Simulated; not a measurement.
# A bimetallic surface: Ru on Al(100), quarter in the top layer, both faces

Aim: core-level shifts, shell centres and work function of Ru on Al(100), quarter in the top layer, both faces.

Method: DFT, PBE, plane-wave PAW, default files, scalar-relativistic, in the first sound run; inputs show where later runs differ.

### 1. Set-up

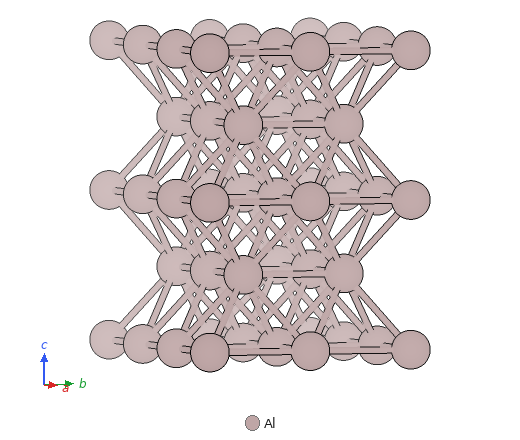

The starting structure, seen from the side, with the c axis up (aluminium light grey). 3×2×1 cells are drawn. Some periodic images of atoms are drawn too.

The cell holds 5 atoms: 5 Al. Its edges and angles: a = 2.857 Å, b = 2.857 Å, c = 22.080 Å, α = 90.0°, β = 90.0°, γ = 90.0°. It derives from Al. Vacuum lies along c.

As a file:

```cif
data_structure
_symmetry_space_group_name_H-M 'P 1'
_symmetry_Int_Tables_number 1
_cell_length_a 2.8567
_cell_length_b 2.8567
_cell_length_c 22.0800
_cell_angle_alpha 90.000
_cell_angle_beta 90.000
_cell_angle_gamma 90.000
_cell_volume 180.19
loop_
_atom_site_label
_atom_site_type_symbol
_atom_site_fract_x
_atom_site_fract_y
_atom_site_fract_z
_atom_site_occupancy
Al1 Al 0.00000 0.00000 0.68297 1
Al2 Al 0.50000 0.50000 0.59149 1
Al3 Al 0.00000 0.00000 0.50000 1
Al4 Al 0.50000 0.50000 0.40851 1
Al5 Al 0.00000 0.00000 0.31703 1
```

### 2. The clean face

The clean face is the reference for what the added atoms change.

File input.yaml:

```yaml
crystal:
  lattice:
    - [2.856711396, 0.0, 0.0]
    - [0.0, 2.856711396, 0.0]
    - [0.0, 0.0, 22.08]
  atoms:
    - { symbol: Al, position: [0.0, 0.0, 0.682971014] }
    - { symbol: Al, position: [0.5, 0.5, 0.591485507] }
    - { symbol: Al, position: [0.0, 0.0, 0.5] }
    - { symbol: Al, position: [0.5, 0.5, 0.408514493] }
    - { symbol: Al, position: [0.0, 0.0, 0.317028986] }
kpoints:
  mp_grid: { grid: [14, 14, 1] }
scf:
  occupations: { method: fermi_dirac, width: 0.05 }
  n_extra_bands: 12
hamiltonian:
  xc: pbe
  pseudopotentials: { kind: paw }
output:
  forces: true
  write_potential: true
  volumetric_format: []
  efg: { contact_densities: true }
  dos:
    projected: true
    de: 0.05
    e_range: [-30, 12]
    method: { smearing: { sigma: 0.1, scheme: gaussian } }
relax:
  f_tol: 0.03
  max_steps: 50
  constraints: [{ sites: [2] }]
```

Run with:

```console
$ dft run input.yaml --threads 4 --pin off --max-ram 12288MiB --backend cpu --events-out ev --progress --plain --runs-dir out
```

Numbers of over 12 decimals in the logs are rounded to 6 here.

Output:

```text
scf.n_extra_bands = 12 over 8 filled bands (N_el = 15.0): the run solves 20 bands
Engine: dft, aarch64-unknown-linux-gnu
Pseudopotentials: kind: paw
Pseudopotential: Al, paw, valence charge 3, recommended cutoff 420 eV (normal), Al.paw
Functional definition: PBE
  parameter kappa = 0.804
  parameter beta = 0.066725
  exchange = pbe_x(kappa = kappa, mu = beta*pi^2/3)
  correlation = pbe_c(beta = beta)
Crystal: 5 atoms, lattice volume = 180.190 Å³
Basis set: ecut = 420 eV, 3525 PW (Γ), exchange–correlation on 40×40×300 points (8 copies of the dense FFT grid, shifted against one another)
Bands: 20, of which v1, the nominal top of the filled ones, is band 8 counted from 1 (7 counted from 0)
Symmetry: 16 space group operations
Space group: P4/mmm (ITA 123), of the structure as read, at distance tolerance 5.6e-5 Å
k-points: 36 of 196
Non-local potential: Al, projectors of the file, l = 0: 2, l = 1: 2, l = 2: 1
PAW form: soft (Blöchl's): semilocal exchange-correlation on the pseudo side does not see the compensation charge
PAW one-centre angular grid: Al, 110 points (default); XC on 64 Gauss nodes
Initial density: superposition of atomic densities (neutral atoms: chi_scale 0, normalization atom), corrected by the library's trained network
Initial wavefunctions: pseudopotential atomic-orbital guess
Functional: x = pbe(κ = 0.804, μ = 0.219515), c = pbe(β = 0.066725)
SCF iter   1: F=—  HF=-2686.563488 eV  |F-HF|=—  |Δ(HF+E_count)|=         —  Δρ=1.03e-3  dr2=5.79e-3  ethr=1.77e-3  ⟨swp⟩=8.9  Hψ=5466  notcnv=0  defer=47
preconditioner: auto → LDOS  [metal: Δε(μ)=0.010 eV  Ē_g=8.665 eV  σ=0.050 eV  W_gap=0.05  n_scr=12 (ndim 8)  ℏωp=10.7 eV  f_vac=0.419  D(μ)=3.04/eV (n_scr^D=12)  β→1.0]
SCF iter   2: F=—  HF=-2686.563301 eV  |F-HF|=—  |Δ(HF+E_count)|=   1.87e-4  Δρ=4.10e-4  dr2=6.59e-4  ethr=3.86e-5  ⟨swp⟩=2.9  Hψ=1525  notcnv=0  defer=137
SCF iter   3: F=—  HF=-2686.563413 eV  |F-HF|=—  |Δ(HF+E_count)|=   1.12e-4  Δρ=1.15e-4  dr2=1.42e-4  ethr=4.40e-6  ⟨swp⟩=2.4  Hψ=917  notcnv=0  defer=137
iter 4 did not close the SCF: its close was put off for the readings that it lacked (scf_convergence_deferred on its scf_iter line)
SCF iter   4: F=-2686.563412 eV  HF=-2686.563408 eV  |F-HF|=3.49e-6  |Δ(HF+E_count)|=   4.79e-6  Δρ=3.15e-5  dr2=3.96e-6  ethr=9.45e-7  ⟨swp⟩=2.2  Hψ=780  notcnv=0  defer=136
iter 5 did not close the SCF: its close was put off for the readings that it lacked (scf_convergence_deferred on its scf_iter line)
SCF iter   5: F=-2686.563413 eV  HF=-2686.563413 eV  |F-HF|=3.03e-7  |Δ(HF+E_count)|=   4.89e-6  Δρ=6.45e-6  dr2=1.27e-7  ethr=2.64e-8  ⟨swp⟩=2.4  Hψ=986  notcnv=0  defer=136
SCF iter   6: F=-2686.563413 eV  HF=-2686.563413 eV  |F-HF|=2.59e-9  |Δ(HF+E_count)|=   3.27e-7  Δρ=1.51e-6  dr2=1.43e-8  ethr=8.45e-10  ⟨swp⟩=13.0  Hψ=5134  notcnv=0
SCF 1 converged in 6 iterations: F = -2686.563413 eV  dr2 = 1.43e-8
  greatest PAW one-centre occupation: 0.476 electrons in one spin orbital (limit 2), on the Al atom at site 4 (counted from 0), in its partial waves of l = 0
relax step   1: F+E_penalty+E_count = -2686.56341341 eV  Δ(F+E_penalty+E_count) = +0.000e0 eV  max|allowed force component| = 7.737e-2 eV/Å  Δτ_max = 0.0000 Å  (6 SCF iters, dr2 threshold 2.25e-5 eV, accepted)
Initial density: handed on by an earlier stage of this run
Initial wavefunctions: those handed on with the density
iter 1 solved again at ethr=5.94e-4 eV; its pass at ethr=3.10e-3 eV (dr2=8.91e-2 eV) is discarded
SCF iter   1: F=—  HF=-2686.574397 eV  |F-HF|=—  |Δ(HF+E_count)|=         —  Δρ=1.58e-3  dr2=8.64e-2  ethr=5.94e-4  ⟨swp⟩=1.4  Hψ=3371  notcnv=0  defer=166
preconditioner: auto → LDOS  [metal: Δε(μ)=0.014 eV  Ē_g=8.561 eV  σ=0.050 eV  W_gap=0.07  n_scr=12 (ndim 8)  ℏωp=10.7 eV  f_vac=0.410  D(μ)=3.09/eV (n_scr^D=12)  β→1.0]
SCF iter   2: F=—  HF=-2686.568917 eV  |F-HF|=—  |Δ(HF+E_count)|=   5.48e-3  Δρ=5.19e-4  dr2=4.06e-3  ethr=5.76e-4  ⟨swp⟩=1.5  Hψ=591  notcnv=0  defer=167
SCF iter   3: F=—  HF=-2686.568468 eV  |F-HF|=—  |Δ(HF+E_count)|=   4.49e-4  Δρ=2.32e-4  dr2=3.91e-4  ethr=2.70e-5  ⟨swp⟩=2.1  Hψ=959  notcnv=0  defer=167
SCF iter   4: F=—  HF=-2686.568425 eV  |F-HF|=—  |Δ(HF+E_count)|=   4.32e-5  Δρ=3.03e-5  dr2=3.46e-6  ethr=2.60e-6  ⟨swp⟩=1.9  Hψ=647  notcnv=0  defer=167
SCF iter   5: F=—  HF=-2686.568792 eV  |F-HF|=—  |Δ(HF+E_count)|=   3.67e-4  Δρ=9.76e-6  dr2=6.11e-7  ethr=2.30e-8  ⟨swp⟩=2.1  Hψ=958  notcnv=0  defer=167
SCF iter   6: F=-2686.568791 eV  HF=-2686.568791 eV  |F-HF|=4.38e-9  |Δ(HF+E_count)|=   7.94e-8  Δρ=1.52e-6  dr2=1.47e-8  ethr=6.67e-10  ⟨swp⟩=12.6  Hψ=4798  notcnv=0
SCF 2 converged in 6 iterations: F = -2686.568791 eV  dr2 = 1.47e-8
  greatest PAW one-centre occupation: 0.477 electrons in one spin orbital (limit 2), on the Al atom at site 4 (counted from 0), in its partial waves of l = 0
relax step   2: F+E_penalty+E_count = -2686.56879148 eV  Δ(F+E_penalty+E_count) = -5.378e-3 eV  max|allowed force component| = 3.820e-2 eV/Å  Δτ_max = 0.0635 Å  (6 SCF iters, accepted)
SCF iter   1: F=—  HF=-2686.571178 eV  |F-HF|=—  |Δ(HF+E_count)|=         —  Δρ=9.11e-4  dr2=3.16e-2  ethr=1.84e-3  ⟨swp⟩=3.0  Hψ=1819  notcnv=0  defer=166
preconditioner: auto → LDOS  [metal: Δε(μ)=0.010 eV  Ē_g=8.541 eV  σ=0.050 eV  W_gap=0.05  n_scr=12 (ndim 8)  ℏωp=10.7 eV  f_vac=0.409  D(μ)=2.81/eV (n_scr^D=10)  β→1.0]
SCF iter   2: F=—  HF=-2686.569239 eV  |F-HF|=—  |Δ(HF+E_count)|=   1.94e-3  Δρ=2.30e-4  dr2=7.24e-4  ethr=2.11e-4  ⟨swp⟩=1.9  Hψ=1099  notcnv=0  defer=164
SCF iter   3: F=—  HF=-2686.569112 eV  |F-HF|=—  |Δ(HF+E_count)|=   1.27e-4  Δρ=3.48e-5  dr2=2.18e-5  ethr=4.83e-6  ⟨swp⟩=2.0  Hψ=889  notcnv=0  defer=164
SCF iter   4: F=—  HF=-2686.569463 eV  |F-HF|=—  |Δ(HF+E_count)|=   3.51e-4  Δρ=5.56e-6  dr2=1.10e-7  ethr=1.45e-7  ⟨swp⟩=1.8  Hψ=716  notcnv=0  defer=164
SCF iter   5: F=-2686.569463 eV  HF=-2686.569463 eV  |F-HF|=9.68e-10  |Δ(HF+E_count)|=   1.54e-7  Δρ=1.38e-6  dr2=9.66e-9  ethr=6.67e-10  ⟨swp⟩=14.1  Hψ=4833  notcnv=0
SCF 3 converged in 5 iterations: F = -2686.569463 eV  dr2 = 9.66e-9
relax step   3: F+E_penalty+E_count = -2686.56946328 eV  Δ(F+E_penalty+E_count) = -6.718e-4 eV  max|allowed force component| = 1.302e-2 eV/Å  Δτ_max = 0.0285 Å  (5 SCF iters, accepted)
NSCF: frozen V_eff on 36 k-points
the band table was solved once a step of the walk had ended and its energy, with any forces and stress, was formed, with the checks that follow a solve (5700 applications of the Hamiltonian). They found nothing against the state; the energy, forces and stress were not computed again (output.eigenvalues in the input reference)
WARN: The output density's exchange-correlation potential varies sharply where the density is thin. Do not read a vacuum level from v_tot or v_xc, or from such a field of the output density. On a cell that repeats whose density bears no net charge and no dipole along the vacuum's axis use v_es (v_loc + v_h of the components); under efield.dipole_correction with no amplitude use v_es + v_field, which holds any externa [...]
SCF converged after 5 iterations
Free energy (F): -2686.569463 eV
Harris-Foulkes:  -2686.569463 eV  (|F-HF|=9.68e-10)
Internal energy: -2686.546191 eV  (E = F + TS)
E sigma→0 (E₀):  -2686.557827 eV
Entropy (-TS):   -0.023272 eV (-4.654 meV/atom)
Fermi energy:    1.370545 eV
--- Per-component energies (eV) ---
  E_band       = -40.612117
  E_kinetic    = 107.625191
  E_local      = -2547.694720  (includes V_loc(G=0)·N_el)
  E_nonlocal   = 52.221909
  E_hartree    = 1252.770181
  E_xc         = -195.277095
  E_vxc        = -140.225252  (∫ρ·V_xc dr)
  E_paw        = -2336.387988  (= ΣΔE_a)
  E_vpaw       = -18.077050  (= ΣTr[D̂ρ^β])
  E_aug_tail   = -0.000011  (compensation charges beyond the density's cutoff)
  E_ewald      = 980.196341
  E_smearing   = -0.023272  (= −TS)
  E_closure    = -0.000000  (closes the sum)
  Σ components = -2686.569463   (vs F -2686.569463, Δ=0.00e0)
--- Forces (eV/Å), atoms counted from 1 ---
  atom   1  Al     0.00000000     0.00000000     0.00052430
  atom   2  Al     0.00000000     0.00000000    -0.01301677
  atom   3  Al    -0.00000000    -0.00000000     0.00000000
  atom   4  Al     0.00000000     0.00000000     0.01301677
  atom   5  Al     0.00000000     0.00000000    -0.00052430
  max |Σ_I F_I| component: 2.06e-18 eV/Å
--- PAW observables at the nuclei: V_zz in 10²¹ V/m², potentials from the cell's mean, atoms counted from 1 ---
  atom   1  Al V_zz =    +1.164138   η = 0.0000   by run symmetry: allowed
            electrostatic potential = -1221.898331 V   contact ρ = 10089.872515 e/Å³
  atom   2  Al V_zz =    -0.036754   η = 0.0000   by run symmetry: allowed
            electrostatic potential = -1221.848374 V   contact ρ = 10086.970609 e/Å³
  atom   3  Al V_zz =    -0.076128   η = 0.0000   by run symmetry: allowed
            electrostatic potential = -1221.807826 V   contact ρ = 10087.299673 e/Å³
  atom   4  Al V_zz =    -0.036754   η = 0.0000   by run symmetry: allowed
            electrostatic potential = -1221.848374 V   contact ρ = 10086.970609 e/Å³
  atom   5  Al V_zz =    +1.164138   η = 0.0000   by run symmetry: allowed
            electrostatic potential = -1221.898331 V   contact ρ = 10089.872515 e/Å³
--- Band table (eV; the first three rows and the last of 36) ---
  k-point 0: bands = [... 4 lower, -2.6704, -0.8007, 2.1851, 4.3444, 5.2462, 6.5172, 6.7208, 7.0635, ... 8 higher]
  k-point 1: bands = [... 4 lower, -2.5805, -0.7149, 2.2703, 4.4301, 5.3254, 5.3916, 6.1701, 6.6239, ... 8 higher]
  k-point 2: bands = [... 4 lower, -2.3115, -0.4578, 2.5058, 3.4233, 4.1644, 4.7445, 5.5444, 5.6177, ... 8 higher]
  k-point 35: bands = [... 4 lower, 0.1935, 0.2817, 0.9260, 1.0509, 1.0509, 1.3380, 2.4161, 2.6882, ... 8 higher]
--- Relaxed structure (3 steps of the walk, 3 accepted, 0 SCFs on fresh bases) ---
  F+E_penalty+E_count = -2686.56946328 eV   max|allowed force component| = 1.302e-2 eV/Å
  atoms:
    - { symbol: Al, position: [0, 0, 0.687137] }
    - { symbol: Al, position: [0.500000, 0.500000, 0.594008] }
    - { symbol: Al, position: [0.0, 0.0, 0.500000] }
    - { symbol: Al, position: [0.500000, 0.500000, 0.405992] }
    - { symbol: Al, position: [0, 0, 0.312863] }
```

The job ended after 4.3 s (4 threads of Arm Neoverse V2, shared host; peak memory 0.48 GiB; 15 s of CPU time).

The steps of the relaxation:

```
step  energy less that of the first step (eV)  largest force component (eV/Å)
   1                                   0.0000                          0.0774
   2                                  -0.0054                          0.0382
   3                                  -0.0060                          0.0130
```

Forces are held to the 16 operations that the run works with; a distortion that breaks them can't arise in this run.

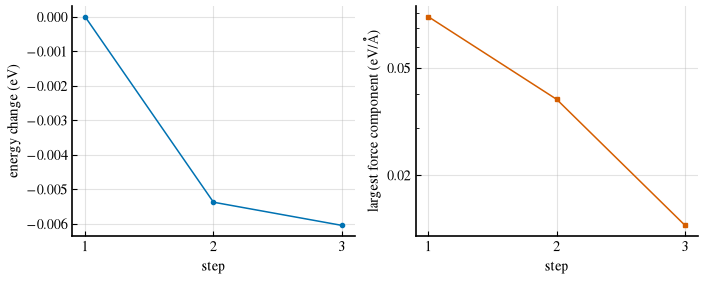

Energy and largest force along the relaxation.

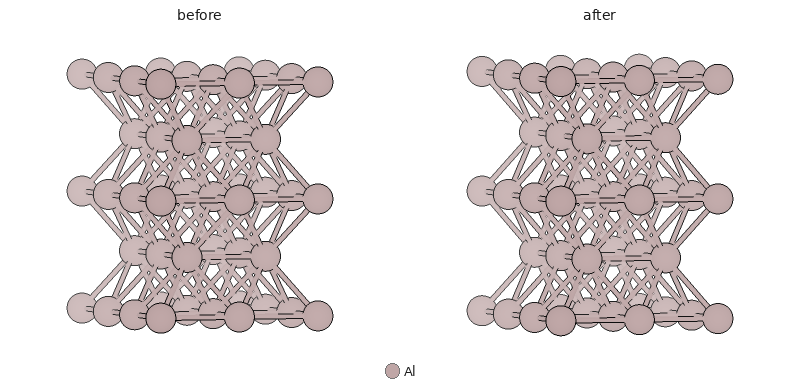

Before and after, at one scale.

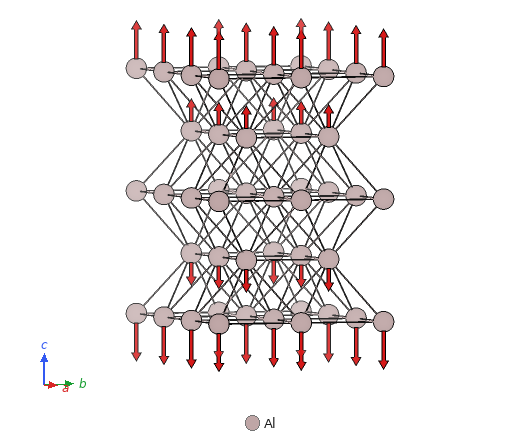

Displacements in the relaxation, exaggerated; the longest in the cell stands for 0.09 Å. 3×2×1 cells are drawn. Some periodic images of atoms are drawn too.

The atoms that moved most (Å):

```
atom     dx     dy      dz  length
 Al5  0.000  0.000  -0.092   0.092
 Al1  0.000  0.000   0.092   0.092
 Al4  0.000  0.000  -0.056   0.056
 Al2  0.000  0.000   0.056   0.056
```

Final coordinates:

```xyz
5
Lattice="2.8567 0.0000 0.0000 0.0000 2.8567 0.0000 0.0000 0.0000 22.0800" Properties=species:S:1:pos:R:3
Al    0.0000    0.0000   15.1720
Al    1.4284    1.4284   13.1157
Al    0.0000    0.0000   11.0400
Al    1.4284    1.4284    8.9643
Al    0.0000    0.0000    6.9080
```

This step gave:

* free energy: -2686.5695 eV
* energy at zero smearing: -2686.5578 eV
* smearing term TS: 0.02327 eV
* Fermi energy: 1.371 eV
* symmetry operations: 16
* zero of energy: Fermi level
* share of occupied states in no projected shell: 0.0147 of the occupied states in the window
* DOS at the Fermi level: 2.991 states/eV/cell
* work function, upper face: 4.291 eV
* work function, lower face: 4.291 eV

The DOS has structure finer than the step of the table below, so its rows give means over 1 eV, whole bins alone (the curve runs from -12.4 to 4.83 eV). Peaks (eV: height): total -1.8: 3.70, 1.2: 3.27, 1.7: 3.25, 2.4: 3.60, 3.4: 3.26, 3.8: 3.42, 4.1: 4.27; Al 3p -1.8: 2.60, 1.2: 2.47, 1.7: 2.16, 2.5: 2.28, 3.0: 2.17, 3.8: 2.12, 4.1: 2.58; Al 3s -6.1: 0.916, -3.9: 0.918, -3.2: 0.948, -2.6: 0.910, -1.8: 1.03, 0.8: 1.04, 2.4: 0.993.

DOS against E, zero at the Fermi level; means over each step; values in states/eV/cell:

```
E (eV)   total   Al 3p   Al 3s
   -11  0.0575  0.0124  0.0451
   -10   0.442   0.199   0.243
    -9   0.661   0.382   0.278
    -8    1.01   0.628   0.374
    -7    1.12   0.724   0.389
    -6    1.36   0.872   0.480
    -5    1.52   0.987   0.525
    -4    1.60   0.993   0.587
    -3    1.89    1.24   0.618
    -2    2.11    1.48   0.599
    -1    2.18    1.54   0.582
     0    2.05    1.47   0.492
     1    2.48    1.64   0.681
     2    2.59    1.71   0.646
     3    2.67    1.70   0.623
     4    3.26    1.97   0.563
```

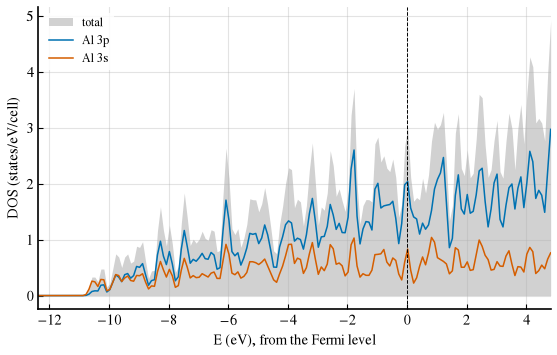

DOS, plotted against E.

Maxima picked by a test of local sharpness, so broad peaks and shoulders can be missing; peaks within 0.45 eV of a curve's cut are left out. Valence peaks, by row:

```
photon energy (eV)  binding energy (eV)  height (% of the maximum within 13 eV)  main shell  its share (%)
              21.2                    6                                   71.52       Al 3s           82.3
              21.2                 4.95                                   76.68       Al 3s          82.08
              21.2                 3.75                                   92.48       Al 3s          83.08
              21.2                 2.45                                   94.21       Al 3s          80.08
              21.2                  1.9                                   94.83       Al 3s          76.83
              21.2                  0.8                                     100       Al 3s          77.09
                60                 5.95                                   61.91       Al 3p          51.68
                60                 4.95                                   66.95       Al 3p          52.24
                60                 1.85                                   95.46       Al 3p          60.99
                60                  0.8                                     100       Al 3p          61.21
               100                 5.95                                   62.25       Al 3p          53.15
               100                 4.95                                   67.26       Al 3p          53.62
               100                 1.85                                   95.47       Al 3p          62.11
               100                 0.85                                     100       Al 3p          62.06
              1487                    6                                   73.02       Al 3s          88.05
              1487                 4.95                                   78.22       Al 3s          87.91
              1487                 3.75                                   94.65       Al 3s          88.68
              1487                  2.5                                   95.19       Al 3s          86.62
              1487                 1.95                                   94.44       Al 3s          84.26
              1487                  0.8                                     100       Al 3s          84.39
              8048                    6                                   75.65       Al 3s          98.15
              8048                 4.95                                   80.92       Al 3s          98.13
              8048                 3.75                                   98.64       Al 3s          98.26
              8048                  2.5                                   97.21       Al 3s           97.9
              8048                  0.8                                     100       Al 3s           97.5
```

The planar mean, electrostatic potential oscillates, so the rows of the table below give means over windows of 2.06 Å about each position, cut where the curve ends. Its maxima inside the range that stand out by 2 % of the span (Å: eV): 7.9: -1.80, 10.0: -1.67, 12.1: -1.67, 14.1: -1.80. Its minima: 6.9: -5.86, 9.0: -6.07, 11.0: -6.11, 13.1: -6.07, 15.2: -5.86.

From the Fermi level. Table of planar mean, electrostatic potential by z; means over each step:

```
z (Å)  planar mean, electrostatic potential (eV)
 1.03                                       4.29
 3.09                                       4.28
 5.15                                       2.87
 7.21                                      -4.31
 9.27                                      -4.47
11.33                                      -4.48
13.39                                      -4.50
15.45                                      -3.50
17.51                                       3.94
19.57                                       4.29
21.63                                       4.29
```

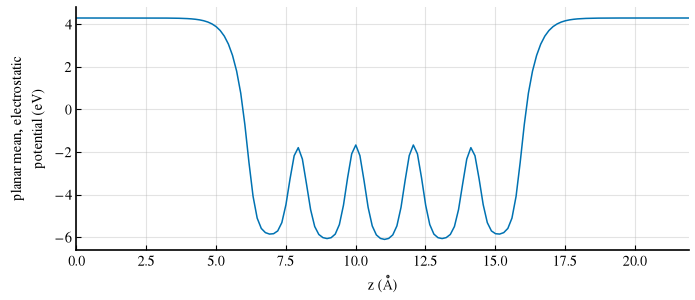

Planar mean, electrostatic potential against z.

The spectra weight each projected shell by its atomic cross section (Dirac–Hartree–Slater) and angular factor, for linear light with the analyser at 10° from the polarisation. Broadening, on top of any smearing of the DOS itself: a Gaussian of 0.6 eV and a Lorentzian of 0.1 eV plus 0.05 times the binding energy (full widths), Fermi edge at 300 K. Each atom is damped by exp[−depth/(λ cos θ)], θ = 0° from the normal, λ from the universal curve. Curves are cut 10 eV under the photon energy, above any shell that the free atom's threshold puts out of reach, or at the lower edge of the window: 11.2 eV at 21.2 eV, 12.4 eV at 60 eV, 12.4 eV at 100 eV, 12.4 eV at 1486.7 eV and 12.4 eV at 8047.8 eV. Dipole terms alone, which is rough above 3 keV; no background, satellites or final-state effects.

How the area divides among the shells (%):

```
shell  21.2 eV  60 eV  100 eV  1486.7 eV  8047.8 eV
Al 3s     81.1   45.5    44.4       87.3       98.0
Al 3p     18.9   54.5    55.6       12.7        2.0
```

Cross sections used, in Mb an electron:

```
shell  21.2 eV  60 eV  100 eV  1486.7 eV  8047.8 eV
Al 3s     0.15   0.11   0.053     3.5e-4     4.3e-6
Al 3p    0.070  0.084   0.040     4.0e-5     1.0e-7
```

At the Fermi level the DOS is 2.99 states/eV a cell, and on the broadened curves Al 3p holds 69 % of the total there.

(Part 1 of 5 ends here.)

[Logs are printed without paths, hosts, clocks, repeated set-up lines and the standing remarks that a program may print on its own settings, such as how far it seeks lower states.]

[Hosts, paths, dates, database ids (printed as entryN), source tags and the programs' standing remarks are cut or masked in the printed files.]

[Maps of the electrostatic potential energy from the program leave out the sawtooth potential of an applied field or a dipole correction, so their vacuum need not be flat; work functions include it.]
